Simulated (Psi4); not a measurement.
**UPBE0/pcseg-4 (density fitting, sweep point 5) run of NO2 (nitrogen dioxide)**

What is the vertical ionisation energy of NO2 (nitrogen dioxide) at UPBE0/pcseg-4 (density fitting, sweep point 5)? 

The results are computed with Psi4 1.11.

**1. The molecule**

NO2: 3 atoms, total charge 0, spin state doublet. SMILES: `[O]N=O`. The shape is that of a PBE0-D4/def2-TZVP optimisation.

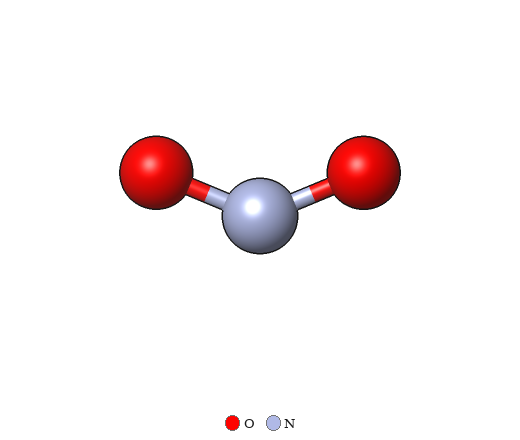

Viewed from a chosen angle; oxygen red, nitrogen light blue.

**2. A single-point energy at UPBE0/pcseg-4 (density fitting, sweep point 5)**

no2.in

```
memory 1.6 GB

molecule geom {
  0 2
  O      0.209760    -1.082190     0.000620
  N     -0.265470    -0.009110    -0.145890
  O      0.055690     1.091300     0.145270
  symmetry c1
}

set reference uks
set puream true
set scf_type df
set dft_radial_points 99
set dft_spherical_points 590
set maxiter 100

energy('pbe0/pcseg-4')
print_variables()
```

Launch:

```bash
psi4 no2.in no2.out -n 1
```

no2.out:

```text
[...]
  Running in c1 symmetry.
[...]
  Nuclear repulsion =   65.620562169471711
[...]
  Multiplicity = 2
[...]
  Nalpha       = 12
  Nbeta        = 11
[...]
    Number of basis functions: 303
[...]
   @DF-UKS iter   1:  -204.89377597301663   -1.78562e-01   1.59766e-03 ADIIS/DIIS
[...]
   @DF-UKS iter   7:  -204.96606448032946   -1.58109e-07   8.63532e-07 DIIS
[...]
   @S^2 Observed:                7.542460881E-01
[...]
    Orbital Energies [Eh]
    ---------------------
    Alpha Occupied:
       1A    -19.323128     2A    -19.322952     3A    -14.635952
       4A     -1.333726     5A     -1.182498     6A     -0.705985
       7A     -0.611778     8A     -0.601463     9A     -0.599707
      10A     -0.407757    11A     -0.400771    12A     -0.304494
    Alpha Virtual:
      13A     -0.082710    14A      0.058023    15A      0.075062
      16A      0.077313    17A      0.081300    18A      0.148063
      19A      0.150554    20A      0.166136    21A      0.181544
      22A      0.198699    23A      0.226478    24A      0.266882
      25A      0.348825    26A      0.353721    27A      0.387215
[...]
  @DF-UKS Final Energy:  -204.96606448032946
   => Energetics <=
    Nuclear Repulsion Energy =             65.6205621694717109
    One-Electron Energy =                -409.9976952157751384
    Two-Electron Energy =                 157.4324489595600198
    DFT Exchange-Correlation Energy =     -18.0213803935860781
    Empirical Dispersion Energy =           0.0000000000000000
    VV10 Nonlocal Energy =                  0.0000000000000000
    Total Energy =                       -204.9660644803294645
[...]
 Multipole Moments:
 ------------------------------------------------------------------------------------
     Multipole            Electronic (a.u.)      Nuclear  (a.u.)        Total (a.u.)
 ------------------------------------------------------------------------------------
 L = 1.  Multiply by 2.5417464519 to convert [e a0] to [Debye]
 Dipole X            :         -0.1402807            0.0022473           -0.1380334
 Dipole Y            :         -0.0033615            0.0000679           -0.0032936
 Dipole Z            :          0.0000000            0.0000000            0.0000000
 Magnitude           :                                                    0.1380727
[...]
```

It took 56 s on 1 thread of Intel Xeon at 2.70GHz, shared host; peak memory 1.2 GiB.

**3. The singlet cation at the same level**

calc.dat

```
memory 1600 mb

molecule system {
  1 1
  O      0.209760    -1.082190     0.000620
  N     -0.265470    -0.009110    -0.145890
  O      0.055690     1.091300     0.145270
  units angstrom
  symmetry c1
}

set globals {
  basis                pcseg-4
  puream               true
  scf_type             df
  dft_radial_points    99
  dft_spherical_points 590
}

result, w = energy('pbe0', return_wfn=True)
```

Launch:

```bash
psi4 -n 1 calc.dat calc.out
```

calc.out:

```text
[...]
  Running in c1 symmetry.
[...]
  Nuclear repulsion =   65.620562169471711
[...]
  Multiplicity = 1
[...]
  Nalpha       = 11
  Nbeta        = 11
[...]
    Number of basis functions: 303
[...]
   @DF-RKS iter   1:  -204.44758149352000    2.67632e-01   1.66238e-03 ADIIS/DIIS
[...]
   @DF-RKS iter   8:  -204.54180082993719   -2.84133e-07   9.22929e-08 DIIS
[...]
    Orbital Energies [Eh]
    ---------------------
    Doubly Occupied:
       1A    -19.734750     2A    -19.734725     3A    -15.052760
       4A     -1.705997     5A     -1.555814     6A     -1.050490
       7A     -0.961381     8A     -0.959673     9A     -0.951602
      10A     -0.758832    11A     -0.746282
[...]
  @DF-RKS Final Energy:  -204.54180082993719
   => Energetics <=
    Nuclear Repulsion Energy =             65.6205621694717109
    One-Electron Energy =                -401.2831002273295553
    Two-Electron Energy =                 148.7892197851391529
    DFT Exchange-Correlation Energy =     -17.6684825572185140
    Empirical Dispersion Energy =           0.0000000000000000
    VV10 Nonlocal Energy =                  0.0000000000000000
    Total Energy =                       -204.5418008299371877
[...]
 Multipole Moments:
 ------------------------------------------------------------------------------------
     Multipole            Electronic (a.u.)      Nuclear  (a.u.)        Total (a.u.)
 ------------------------------------------------------------------------------------
 L = 1.  Multiply by 2.5417464519 to convert [e a0] to [Debye]
 Dipole X            :         -0.2188923            0.0022473           -0.2166450
 Dipole Y            :         -0.0066170            0.0000679           -0.0065492
 Dipole Z            :         -0.0000000            0.0000000           -0.0000000
 Magnitude           :                                                    0.2167439
[...]
```

It took 37 s on 1 thread of Intel Xeon at 2.70GHz, shared host; peak memory 1.2 GiB.

**4. Outcome**

At UPBE0/pcseg-4 (density fitting, sweep point 5):

| quantity | value |
| --- | --- |
| doublet NO2: total energy | -204.96606 Eh |
| doublet NO2: dipole moment | 0.35 D |
| doublet NO2: HOMO energy (highest over α and β) | -8.29 eV |
| doublet NO2: LUMO energy (lowest over α and β) | -3.74 eV |
| doublet NO2: ⟨S²⟩ | 0.754 |
| singlet cation: total energy | -204.54180 Eh |
| singlet cation: HOMO energy | -20.31 eV |
| singlet cation: LUMO energy | -14.85 eV |
| singlet cation: HOMO–LUMO gap | 5.45 eV |
| vertical ionisation energy (to the singlet cation) | 11.545 eV |

Removing an electron at fixed nuclei costs 11.54 eV (1114 kJ/mol). Only the singlet of the ionised species was computed; a triplet could lie lower.
